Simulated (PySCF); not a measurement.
# Run report: C3H11FNSi2 (charge −1), NMR shielding calculation

- system: C3H11FNSi2, charge −1
- method: GIAO PBE0/pcSseg-1 NMR shielding, non-relativistic, gas phase (PySCF 2.14.0)

The geometry comes from this level: GFN2-xTB, coordinate held. Figures and captions count atoms from 1; the log counts them from 0 in places.

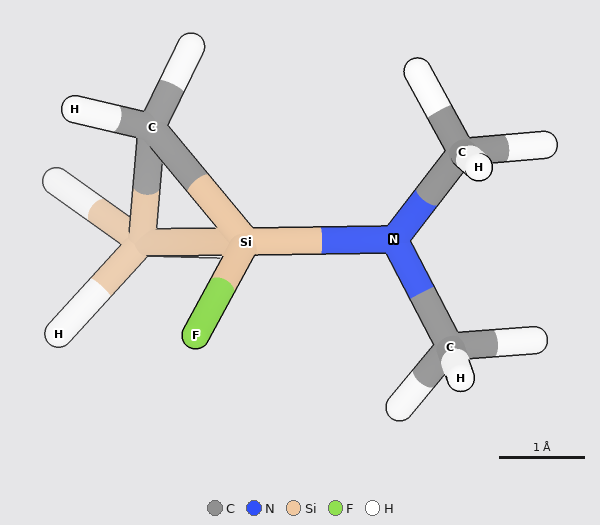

*The structure (stick view, seen at a tilt).*

The input
```
{"job": {"kind": "nmr", "xc": "PBE0", "basis": "pcSseg-1", "every": 1, "pop": false}, "charge": -1, "multiplicity": 1}
C     -1.886552     1.115483    -0.322777
N     -1.075146    -0.042514    -0.095976
C     -1.874773    -1.240339    -0.018601
Si     0.306317     0.177357     0.983169
F      0.054220     1.196839     2.347217
C      1.849676    -0.922486     0.874841
Si     2.367879     0.604834    -0.159791
H     -2.566315     1.333114     0.520128
H     -2.498872     0.973411    -1.222369
H     -1.229973     1.970292    -0.467857
H     -1.217818    -2.099686     0.118330
H     -2.606200    -1.225090     0.812161
H     -2.444454    -1.383154    -0.947747
H      1.739059    -1.888930     0.380605
H      2.380673    -1.088643     1.812664
H      3.866028     0.154439    -0.575296
H      1.928273     0.624345    -1.573880
H      2.894396     1.762297     0.614324
```

The first line tells a small driver script what to run in PySCF; the rest is the geometry in Å.

Hardware: 1 CPU thread, shared host.

Launch command:
```bash
OMP_NUM_THREADS=1 python <driver script> task.json out
```

What the program printed
```
coarse grid: 15480 points
cycle   1  E = -853.7286224631  dE =  5.159e-01  |g| = 7.316e-01  |ddm| = 4.204e+00
cycle   2  E = -853.6397463191  dE =  8.888e-02  |g| = 1.058e+00  |ddm| = 2.763e+00
cycle   3  E = -853.8548914777  dE = -2.151e-01  |g| = 8.450e-02  |ddm| = 1.464e+00
cycle   4  E = -853.8560624212  dE = -1.171e-03  |g| = 4.888e-02  |ddm| = 1.688e-01
cycle   5  E = -853.8565697751  dE = -5.074e-04  |g| = 1.368e-02  |ddm| = 8.375e-02
cycle   6  E = -853.8566253181  dE = -5.554e-05  |g| = 4.276e-03  |ddm| = 3.241e-02
cycle   7  E = -853.8566349260  dE = -9.608e-06  |g| = 1.200e-03  |ddm| = 2.090e-02
final grid: 139168 points
cycle   8  E = -853.9004530105  dE = -3.155e-05  |g| = 7.858e-03  |ddm| = 2.898e-02
cycle   9  E = -853.9004431425  dE =  9.868e-06  |g| = 1.015e-02  |ddm| = 1.990e-02
cycle  10  E = -853.9004688664  dE = -2.572e-05  |g| = 1.444e-03  |ddm| = 1.185e-02
cycle  11  E = -853.9004692807  dE = -4.143e-07  |g| = 2.902e-04  |ddm| = 1.687e-03
cycle  12  E = -853.9004693285  dE = -4.777e-08  |g| = 1.014e-04  |ddm| = 1.634e-03
cycle  13  E = -853.9004693427  dE = -1.418e-08  |g| = 6.810e-05  |ddm| = 1.191e-03
cycle  14  E = -853.9004693463  dE = -3.655e-09  |g| = 1.441e-05  |ddm| = 6.330e-04
cycle  15  E = -853.9004693465  dE = -2.233e-10  |g| = 9.185e-06  |ddm| = 1.937e-04
```

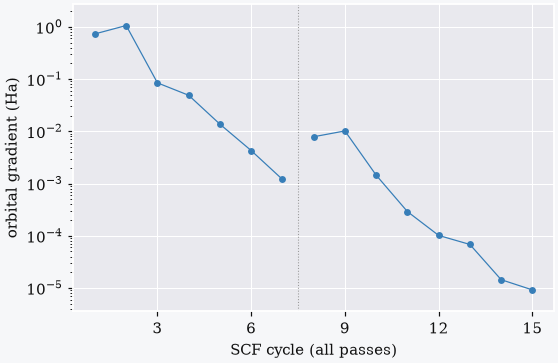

*Convergence of the self-consistent field: orbital gradient against the SCF cycle. The dotted line marks the change from a coarse to the final integration grid.*

The first 7 cycles use a coarse grid, the final grid takes over at cycle 8, and the field converges after 15 cycles in all.

```
converged SCF energy = -853.9004693465

GIAO shielding tensors (ppm)
atom      isotropic    diamagn.    paramagn.     s11        s22        s33       span
  0 C      135.875     244.282    -108.407    108.776    120.273    178.578     69.802
  1 N      208.426     324.703    -116.277    141.873    218.518    264.888    123.015
  2 C      144.256     244.325    -100.070    120.799    130.518    181.449     60.650
  3 Si     239.924     881.264    -641.340     30.366    325.574    363.833    333.467
  4 F      424.025     475.282     -51.257    308.190    362.918    600.967    292.777
  5 C      172.165     259.099     -86.935    126.887    179.044    210.564     83.677
  6 Si     554.117     873.410    -319.293    395.019    611.809    655.523    260.504
  7 H       28.979      28.956       0.023     24.204     28.178     34.555     10.351
  8 H       29.356      29.890      -0.534     25.557     27.188     35.324      9.767
  9 H       27.894      29.696      -1.803     24.500     26.936     32.245      7.745
 10 H       28.460      30.790      -2.330     23.754     28.022     33.604      9.850
 11 H       28.693      28.937      -0.244     24.526     26.654     34.900     10.375
 12 H       29.188      29.709      -0.520     24.936     26.570     36.059     11.123
 13 H       29.971      33.069      -3.098     26.363     26.648     36.902     10.540
 14 H       29.473      31.473      -2.000     27.391     28.240     32.788      5.397
 15 H       24.495      26.064      -1.569     20.310     21.220     31.955     11.645
 16 H       26.162      29.649      -3.488     21.223     27.800     29.462      8.238
 17 H       25.470      28.874      -3.404     20.992     26.345     29.074      8.082
```

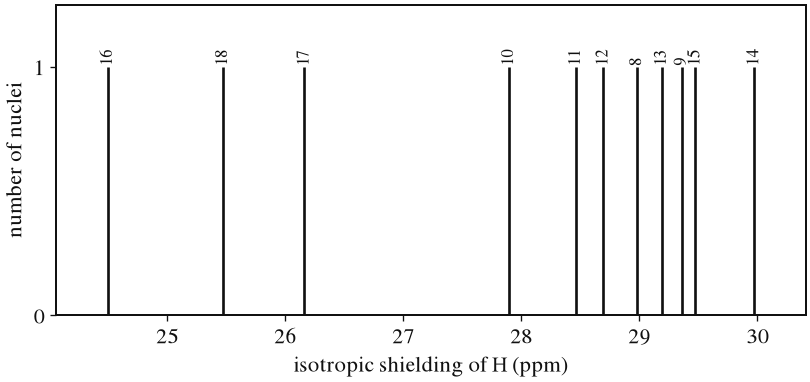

*Isotropic shieldings of the hydrogen nuclei in this fixed geometry, labelled by atom number; shielding grows to the right, so chemical shift grows to the left.*

The least shielded is H16 (24.5 ppm), the most shielded H14 (30.0 ppm).

Results in brief

```tsv
quantity	value
outcome	converged
total energy	−853.900469 hartree
HOMO	1.15 eV
LUMO	3.82 eV
isotropic shielding, C	135.9 to 172.2 ppm
isotropic shielding, N	208.4 ppm
isotropic shielding, Si	239.9 to 554.1 ppm
isotropic shielding, F	424.0 ppm
isotropic shielding, H	24.5 to 30.0 ppm
wall time	34 s
peak memory	0.89 GiB
```

The highest filled orbital lies above zero: either the extra electron isn't bound at this level, or the self-interaction error of the functional lifts the level.

Hardware used: one thread of Intel Xeon Platinum 8488C. The machine was shared with other jobs.
